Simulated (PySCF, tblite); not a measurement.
# AlCl₃: metal-cation adducts, part 2 of 4

tblite 0.8.0 and PySCF 2.14.0. Atoms count from 0. Earlier steps stand in the parts before.

## (9) Geometry optimisation at PBE0-D3(BJ)/def2-SVP

This step treats CsAlCl3+, `[Cl][Al]([Cl])[Cl].[Cs+]`.

The job: settings as JSON, then the geometry in Å.

```
{"job": {"xc": "PBE0", "basis": "def2-SVP", "d3": "d3bj", "grid": 1, "kind": "geom"}, "charge": 1, "multiplicity": 1}
Cl     2.056738    -0.363904    -0.035032
Al    -0.000305    -0.001269    -0.033339
Cl    -0.406248     1.964299     0.009163
Cl    -1.048892    -1.713829    -0.077798
Cs     5.000549    -1.103613    -0.193605
```

The log of the run:

```text
step   0  E = -1642.17191740  max force = 0.020935
step   1  E = -1642.17865645  max force = 0.006825
step   2  E = -1642.18016453  max force = 0.004174
step   3  E = -1642.18029612  max force = 0.000963
step   4  E = -1642.18029923  max force = 0.001338
step   5  E = -1642.18031108  max force = 0.000767
step   6  E = -1642.18031799  max force = 0.000529
step   7  E = -1642.18031895  max force = 0.000570
step   8  E = -1642.18032040  max force = 0.000578
step   9  E = -1642.18032156  max force = 0.000575
step  10  E = -1642.18032215  max force = 0.000572
step  11  E = -1642.18032242  max force = 0.000571
step  12  E = -1642.18032256  max force = 0.000571
step  13  E = -1642.18032264  max force = 0.000570
step  14  E = -1642.18032272  max force = 0.000571
step  15  E = -1642.18032280  max force = 0.000570
step  16  E = -1642.18032287  max force = 0.000570
step  17  E = -1642.18032294  max force = 0.000570
step  18  E = -1642.18032301  max force = 0.000569
step  19  E = -1642.18032308  max force = 0.000569
step  20  E = -1642.18032315  max force = 0.000569
step  21  E = -1642.18032322  max force = 0.000568
step  22  E = -1642.18032328  max force = 0.000568
step  23  E = -1642.18032336  max force = 0.000568
step  24  E = -1642.18032343  max force = 0.000568
step  25  E = -1642.18032350  max force = 0.000568
step  26  E = -1642.18032357  max force = 0.000567
step  27  E = -1642.18032364  max force = 0.000567
step  28  E = -1642.18032370  max force = 0.000567
step  29  E = -1642.18032377  max force = 0.000566
step  30  E = -1642.18032383  max force = 0.000566
step  31  E = -1642.18032390  max force = 0.000566
step  32  E = -1642.18032397  max force = 0.000566
step  33  E = -1642.18032404  max force = 0.000566
step  34  E = -1642.18032411  max force = 0.000565
step  35  E = -1642.18032417  max force = 0.000565
step  36  E = -1642.18032424  max force = 0.000565
step  37  E = -1642.18032430  max force = 0.000564
step  38  E = -1642.18032436  max force = 0.000564
step  39  E = -1642.18032443  max force = 0.000564
step  40  E = -1642.18032449  max force = 0.000564
step  41  E = -1642.18032455  max force = 0.000563
step  42  E = -1642.18032462  max force = 0.000563
step  43  E = -1642.18032469  max force = 0.000563
step  44  E = -1642.18032475  max force = 0.000563
step  45  E = -1642.18032482  max force = 0.000563
optimisation not converged
```

It took 2.4 min on 1 thread of Arm Neoverse V1, shared host.

Along the way: (not every step is listed)

| step | energy from step 0 (eV) | largest force component (eV/Å) |
| --- | --- | --- |
| 0 | 0.0000 | 1.0765 |
| 1 | -0.1834 | 0.3510 |
| 2 | -0.2244 | 0.2146 |
| 3 | -0.2280 | 0.0495 |
| 4 | -0.2281 | 0.0688 |
| 5 | -0.2284 | 0.0394 |
| 6 | -0.2286 | 0.0272 |
| 7 | -0.2286 | 0.0293 |
| 8 | -0.2287 | 0.0297 |
| 11 | -0.2287 | 0.0294 |
| 14 | -0.2287 | 0.0294 |
| 17 | -0.2287 | 0.0293 |
| 20 | -0.2287 | 0.0293 |
| 23 | -0.2287 | 0.0292 |
| 26 | -0.2287 | 0.0292 |
| 29 | -0.2287 | 0.0291 |
| 32 | -0.2288 | 0.0291 |
| 35 | -0.2288 | 0.0291 |
| 38 | -0.2288 | 0.0290 |
| 40 | -0.2288 | 0.0290 |
| 41 | -0.2288 | 0.0290 |
| 42 | -0.2288 | 0.0290 |
| 43 | -0.2288 | 0.0290 |
| 44 | -0.2288 | 0.0290 |
| 45 | -0.2288 | 0.0290 |

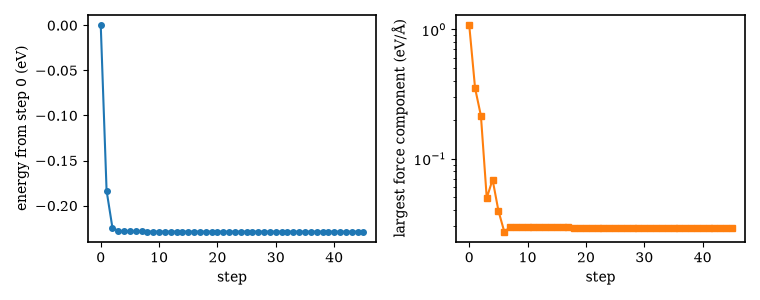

Energy and force, step by step.

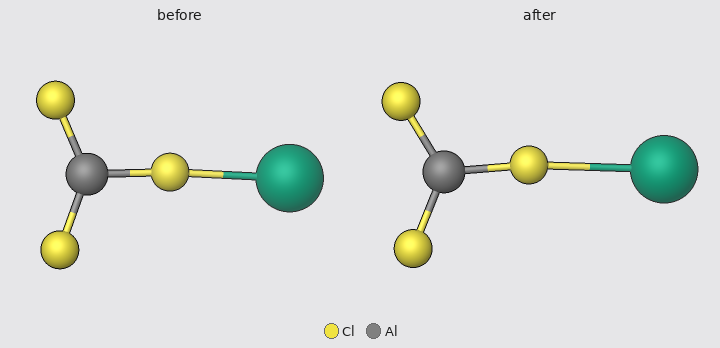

The geometry before (left) and after (right).

Close pairs (by a distance rule), those that changed most:

| bond | before (Å) | after (Å) | change (Å) |
| --- | --- | --- | --- |
| Cl0–Cs4 | 3.039 | 3.425 | +0.386 |
| Al1–Cl3 | 2.009 | 2.060 | +0.051 |
| Al1–Cl2 | 2.007 | 2.058 | +0.050 |
| Cl0–Al1 | 2.089 | 2.129 | +0.040 |

The end geometry stands in the next job.

The optimisation stopped before it met its thresholds, so this geometry is not quite a stationary point, and what follows inherits that.

| at the end point | value |
| --- | --- |
| point group (found at 0.08 Å tolerance) | C1 |
| rotational constants (GHz, main isotopes) | 2.127, 0.230, 0.208 |

## (10) Harmonic vibrations (CsAlCl3+, [Cl][Al]([Cl])[Cl].[Cs+], multiplicity 1): PBE0-D3(BJ)/def2-SVP

The job: settings as JSON, then the geometry in Å.

```
{"job": {"xc": "PBE0", "basis": "def2-SVP", "d3": "d3bj", "grid": 2, "kind": "hessian"}, "charge": 1, "multiplicity": 1}
Cl     2.083830    -0.286400     0.085256
Al    -0.024535    -0.030138    -0.064789
Cl    -0.724074     1.904801    -0.063495
Cl    -1.150084    -1.746556    -0.235802
Cs     5.417171    -1.062057    -0.052575
```

The log of the run:

```text
coarse grid: 34168 points
cycle   1  E = -1642.1186567028  dE = -2.863e+00  |g| = 4.295e-01  |ddm| = 2.827e+00
cycle   2  E = -1642.1093244327  dE =  9.332e-03  |g| = 4.861e-01  |ddm| = 1.310e+00
cycle   3  E = -1642.1798172038  dE = -7.049e-02  |g| = 4.016e-02  |ddm| = 6.844e-01
cycle   4  E = -1642.1802892142  dE = -4.720e-04  |g| = 1.116e-02  |ddm| = 6.904e-02
cycle   5  E = -1642.1803229629  dE = -3.375e-05  |g| = 2.502e-03  |ddm| = 1.676e-02
cycle   6  E = -1642.1803247185  dE = -1.756e-06  |g| = 6.002e-04  |ddm| = 4.038e-03
final grid: 62544 points
cycle   7  E = -1642.1803819582  dE = -9.090e-08  |g| = 5.228e-04  |ddm| = 1.540e-03
cycle   8  E = -1642.1803819732  dE = -1.502e-08  |g| = 4.615e-04  |ddm| = 1.229e-03
cycle   9  E = -1642.1803820322  dE = -5.896e-08  |g| = 3.218e-05  |ddm| = 5.991e-04
cycle  10  E = -1642.1803820325  dE = -2.774e-10  |g| = 1.356e-06  |ddm| = 3.998e-05
cycle  11  E = -1642.1803820325  dE = -6.821e-13  |g| = 5.219e-07  |ddm| = 3.110e-06
converged SCF energy = -1642.1803820325

mode    cm-1
  1     -15.3
  2       8.1
  3      55.3
  4     140.5
  5     148.9
  6     192.6
  7     384.5
  8     587.0
  9     681.5
ZPE 13.241  H(298)-E 36.677  G(298)-E -85.692 kJ/mol  S 410.43 J/(mol K)
```

It took 66 s on 1 thread of Arm Neoverse V1, shared host; peak memory 1.4 GiB.

Zero-point energy 13.24 kJ/mol (xTB gave 13.03). The log holds an imaginary mode, so this geometry is no minimum and the value is not that of one.

## (11) Single point (CsAlCl₃+, [Cl][Al]([Cl])[Cl].[Cs+], multiplicity 1): wB97X-D3(BJ)/def2-TZVP

Geometry: PBE0-D3(BJ)/def2-SVP.

The job: settings as JSON, then the geometry in Å.

```
{"job": {"kind": "sp", "xc": "wB97X", "basis": "def2-TZVP", "d3": "d3bj", "grid": 2}, "charge": 1, "multiplicity": 1}
Cl     2.083830    -0.286400     0.085256
Al    -0.024535    -0.030138    -0.064789
Cl    -0.724074     1.904801    -0.063495
Cl    -1.150084    -1.746556    -0.235802
Cs     5.417171    -1.062057    -0.052575
```

The log of the run:

```text
coarse grid: 34168 points
cycle   1  E = -1643.3012381362  dE = -2.916e+00  |g| = 4.785e-01  |ddm| = 2.560e+00
cycle   2  E = -1643.3397816223  dE = -3.854e-02  |g| = 3.590e-01  |ddm| = 7.884e-01
cycle   3  E = -1643.3691602542  dE = -2.938e-02  |g| = 3.206e-02  |ddm| = 2.917e-01
cycle   4  E = -1643.3694651085  dE = -3.049e-04  |g| = 7.220e-03  |ddm| = 3.841e-02
cycle   5  E = -1643.3694944561  dE = -2.935e-05  |g| = 2.407e-03  |ddm| = 1.302e-02
cycle   6  E = -1643.3694967750  dE = -2.319e-06  |g| = 7.504e-04  |ddm| = 3.372e-03
final grid: 62544 points
cycle   7  E = -1643.3695070866  dE = -3.594e-07  |g| = 4.663e-04  |ddm| = 1.577e-03
cycle   8  E = -1643.3695071282  dE = -4.156e-08  |g| = 2.972e-04  |ddm| = 5.514e-04
cycle   9  E = -1643.3695071441  dE = -1.592e-08  |g| = 4.066e-05  |ddm| = 2.349e-04
cycle  10  E = -1643.3695071457  dE = -1.613e-09  |g| = 1.843e-05  |ddm| = 8.698e-05
converged SCF energy = -1643.3695071457
```

It took 7.2 s on 1 thread of Arm Neoverse V1, shared host.

## (12) Optimising the geometry with GFN2-xTB

This step treats LiAlCl₃+, `[Cl][Al]([Cl])[Cl].[Li+]`.

The job: settings as JSON, then the geometry in Å.

```
{"job": {"kind": "relax", "xc": "GFN2-xTB", "basis": "xTB"}, "charge": 1, "multiplicity": 1}
Cl     2.075100    -0.338600     0.038400
Al    -0.002800     0.006900    -0.035100
Cl    -0.708000     1.933400    -0.006100
Cl    -1.325000    -1.581900    -0.087700
Li     4.386800    -0.935800    -0.141200
```

The log of the run:

```text
step      E/eV     max force
  0    -403.25238    1.052
  1    -403.29304    0.728
  2    -403.33743    0.648
  3    -403.34992    0.626
  4    -403.47302    0.486
  5    -403.48223    0.314
  6    -403.48711    0.280
  7    -403.49574    0.372
  8    -403.50880    0.562
  9    -403.52279    0.558
 10    -403.53197    0.284
 11    -403.53495    0.124
 12    -403.53541    0.060
 13    -403.53563    0.052
 14    -403.53577    0.030
 15    -403.53583    0.031
 16    -403.53590    0.037
 17    -403.53599    0.037
 18    -403.53607    0.024
 19    -403.53610    0.018
 20    -403.53612    0.018
 21    -403.53614    0.020
 22    -403.53618    0.023
 23    -403.53624    0.021
 24    -403.53628    0.016
 25    -403.53630    0.018
 26    -403.53631    0.017
 27    -403.53633    0.019
 28    -403.53638    0.027
 29    -403.53646    0.032
 30    -403.53654    0.023
 31    -403.53658    0.009
```

The steps of the relaxation:

| step | energy from step 0 (eV) | largest force (eV/Å) |
| --- | --- | --- |
| 0 | 0.0000 | 1.0521 |
| 1 | -0.0407 | 0.7276 |
| 2 | -0.0850 | 0.6475 |
| 3 | -0.0975 | 0.6265 |
| 4 | -0.2206 | 0.4857 |
| 5 | -0.2298 | 0.3142 |
| 6 | -0.2347 | 0.2800 |
| 7 | -0.2434 | 0.3722 |
| 8 | -0.2564 | 0.5620 |
| 9 | -0.2704 | 0.5581 |
| 10 | -0.2796 | 0.2842 |
| 11 | -0.2826 | 0.1242 |
| 12 | -0.2830 | 0.0597 |
| 13 | -0.2833 | 0.0520 |
| 14 | -0.2834 | 0.0301 |
| 15 | -0.2834 | 0.0314 |
| 16 | -0.2835 | 0.0368 |
| 17 | -0.2836 | 0.0368 |
| 18 | -0.2837 | 0.0242 |
| 19 | -0.2837 | 0.0175 |
| 20 | -0.2837 | 0.0181 |
| 21 | -0.2838 | 0.0205 |
| 22 | -0.2838 | 0.0233 |
| 23 | -0.2839 | 0.0207 |
| 24 | -0.2839 | 0.0164 |
| 25 | -0.2839 | 0.0177 |
| 26 | -0.2839 | 0.0173 |
| 27 | -0.2840 | 0.0193 |
| 28 | -0.2840 | 0.0274 |
| 29 | -0.2841 | 0.0318 |
| 30 | -0.2842 | 0.0233 |
| 31 | -0.2842 | 0.0085 |

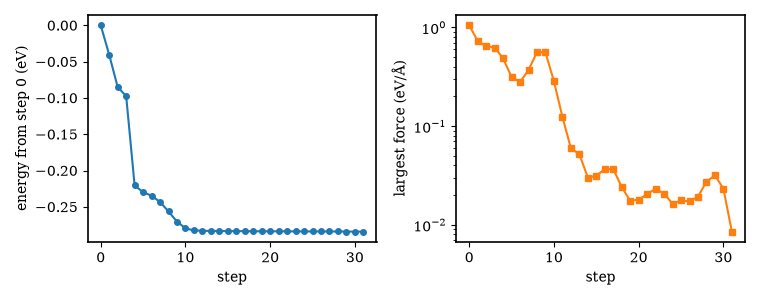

Energy and force, step by step.

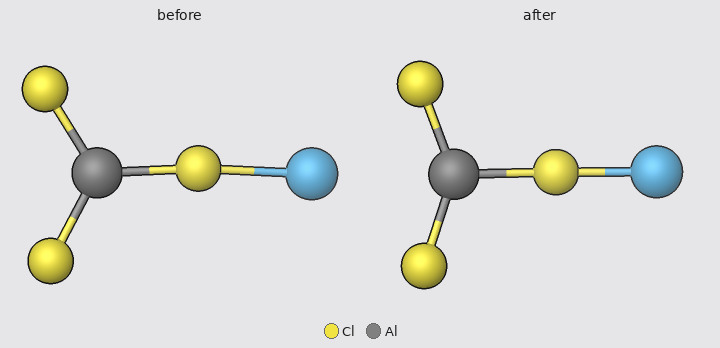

Before and after, at one scale.

Distances of close pairs at the start and the end, largest changes first:

| bond | before (Å) | after (Å) | change (Å) |
| --- | --- | --- | --- |
| Cl0–Li4 | 2.394 | 2.101 | -0.293 |
| Al1–Cl3 | 2.068 | 2.002 | -0.066 |
| Al1–Cl2 | 2.052 | 2.002 | -0.050 |
| Cl0–Al1 | 2.108 | 2.133 | +0.026 |

The next job starts from the end point, and lists it.

## (13) Harmonic vibrations with GFN2-xTB

The job: settings as JSON, then the geometry in Å.

```
{"job": {"kind": "ir", "xc": "GFN2-xTB", "basis": "xTB"}, "charge": 1, "multiplicity": 1}
Cl     1.992675    -0.384353    -0.066605
Al    -0.103454     0.011653    -0.036194
Cl    -0.409318     1.989534     0.016481
Cl    -1.104124    -1.721978    -0.069942
Li     4.050342    -0.810827    -0.075388
```

The log of the run:

```text
mode    cm-1     km/mol
  1      57.9     50.93
  2      78.4     57.00
  3     118.7     25.80
  4     136.9     16.77
  5     225.4      4.83
  6     338.1      0.11
  7     476.5     32.40
  8     500.9    200.46
  9     722.6     63.35
ZPE 15.883  H(298)-E 37.422  G(298)-E -69.503 kJ/mol  S 358.63 J/(mol K)
```

The strongest bands and the atoms that carry them (share of the mass-weighted mode):

| cm⁻¹ | km/mol | atoms |
| --- | --- | --- |
| 58 | 50.9 | Li4 74 % |
| 78 | 57.0 | Li4 60 %, Cl0 35 % |
| 119 | 25.8 | Cl2 31 %, Cl3 30 %, Cl0 17 %, Al1 17 % |
| 137 | 16.8 | Cl0 50 %, Cl3 20 %, Cl2 19 % |
| 225 | 4.8 | Al1 78 % |
| 476 | 32.4 | Li4 45 %, Cl3 16 %, Cl2 16 %, Al1 14 % |
| 501 | 200.5 | Al1 31 %, Cl0 26 %, Li4 23 %, Cl3 10 % |
| 723 | 63.4 | Al1 70 %, Cl3 15 %, Cl2 15 % |

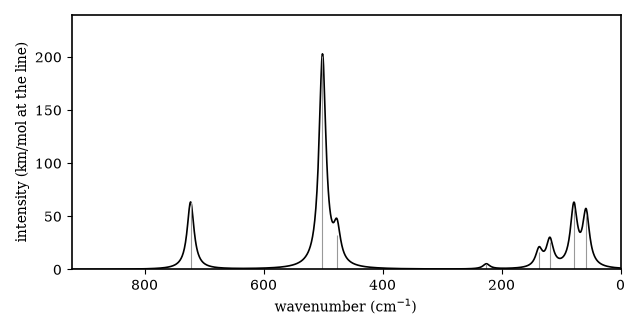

The infrared spectrum from these modes, unscaled. Lines are broadened to a width of 14 cm⁻¹ (Lorentzian).

## (14) Geometry optimisation at PBE0-D3(BJ)/def2-SVP

This step treats LiAlCl3+, `[Cl][Al]([Cl])[Cl].[Li+]`.

The job: settings as JSON, then the geometry in Å.

```
{"job": {"xc": "PBE0", "basis": "def2-SVP", "d3": "d3bj", "grid": 1, "kind": "geom"}, "charge": 1, "multiplicity": 1}
Cl     1.992675    -0.384353    -0.066605
Al    -0.103454     0.011653    -0.036194
Cl    -0.409318     1.989534     0.016481
Cl    -1.104124    -1.721978    -0.069942
Li     4.050342    -0.810827    -0.075388
```

The log of the run:

```text
step   0  E = -1629.45497637  max force = 0.019838
step   1  E = -1629.46005688  max force = 0.003127
step   2  E = -1629.46030102  max force = 0.000850
step   3  E = -1629.46030992  max force = 0.000399
optimisation converged
```

It took 8.9 s on 1 thread of Arm Neoverse V1, shared host.

Step by step:

| step | energy from step 0 (eV) | largest force component (eV/Å) |
| --- | --- | --- |
| 0 | 0.0000 | 1.0201 |
| 1 | -0.1382 | 0.1608 |
| 2 | -0.1449 | 0.0437 |
| 3 | -0.1451 | 0.0205 |

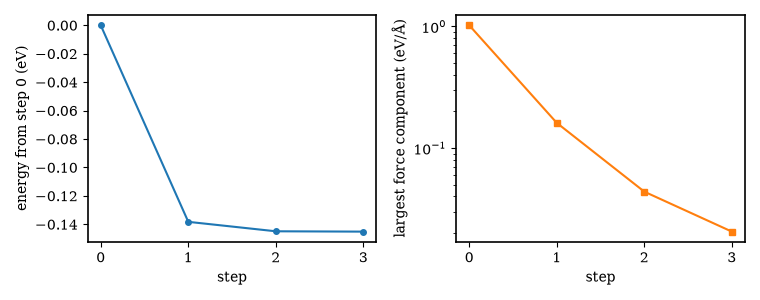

Energy and largest force along the relaxation.

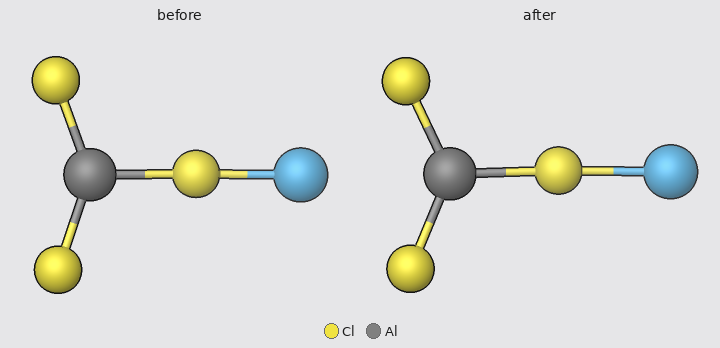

The geometry before (left) and after (right).

Close pairs (by a distance rule), those that changed most:

| bond | before (Å) | after (Å) | change (Å) |
| --- | --- | --- | --- |
| Cl0–Li4 | 2.101 | 2.248 | +0.147 |
| Al1–Cl3 | 2.002 | 2.049 | +0.047 |
| Cl0–Al1 | 2.133 | 2.180 | +0.047 |
| Al1–Cl2 | 2.002 | 2.048 | +0.046 |

The final coordinates are the input of the step that follows.

| at the end point | value |
| --- | --- |
| rotational constants (GHz, main isotopes) | 2.066, 1.506, 0.871 |

## (15) Harmonic vibrations (LiAlCl3+, [Cl][Al]([Cl])[Cl].[Li+], multiplicity 1): PBE0-D3(BJ)/def2-SVP

The job: settings as JSON, then the geometry in Å.

```
{"job": {"xc": "PBE0", "basis": "def2-SVP", "d3": "d3bj", "grid": 2, "kind": "hessian"}, "charge": 1, "multiplicity": 1}
Cl     2.066446    -0.360589    -0.055751
Al    -0.084874    -0.005570    -0.050533
Cl    -0.595796     1.976158     0.037797
Cl    -1.224781    -1.706080    -0.138870
Li     4.266718    -0.821364    -0.025090
```

The log of the run:

```text
coarse grid: 7576 points
cycle   1  E = -1629.2443961304  dE =  4.908e-01  |g| = 3.849e-01  |ddm| = 2.346e+00
cycle   2  E = -1629.2266603365  dE =  1.774e-02  |g| = 4.730e-01  |ddm| = 1.192e+00
cycle   3  E = -1629.2944142585  dE = -6.775e-02  |g| = 3.168e-02  |ddm| = 6.618e-01
cycle   4  E = -1629.2946637784  dE = -2.495e-04  |g| = 1.017e-02  |ddm| = 4.576e-02
cycle   5  E = -1629.2946909715  dE = -2.719e-05  |g| = 1.395e-03  |ddm| = 1.388e-02
cycle   6  E = -1629.2946914624  dE = -4.909e-07  |g| = 4.341e-04  |ddm| = 2.083e-03
final grid: 57976 points
cycle   7  E = -1629.4602881270  dE = -1.403e-05  |g| = 2.048e-03  |ddm| = 1.083e-02
cycle   8  E = -1629.4602880934  dE =  3.356e-08  |g| = 2.056e-03  |ddm| = 5.357e-03
cycle   9  E = -1629.4602892837  dE = -1.190e-06  |g| = 2.268e-04  |ddm| = 2.904e-03
cycle  10  E = -1629.4602892991  dE = -1.536e-08  |g| = 4.449e-05  |ddm| = 3.075e-04
cycle  11  E = -1629.4602892997  dE = -5.771e-10  |g| = 1.201e-05  |ddm| = 6.045e-05
cycle  12  E = -1629.4602892997  dE = -3.797e-11  |g| = 9.569e-07  |ddm| = 1.556e-05
converged SCF energy = -1629.4602892997

mode    cm-1
  1     -61.6
  2     -51.2
  3     125.5
  4     132.9
  5     181.0
  6     336.5
  7     413.4
  8     544.7
  9     704.8
ZPE 15.263  H(298)-E 37.181  G(298)-E -72.598 kJ/mol  S 368.20 J/(mol K)
```

It took 41 s on 1 thread of Arm Neoverse V1, shared host; peak memory 1.1 GiB.

Zero-point energy 15.26 kJ/mol (xTB gave 15.88). The log holds an imaginary mode, so this geometry is no minimum and the value is not that of one.

(Part 2 of 4 ends here.)
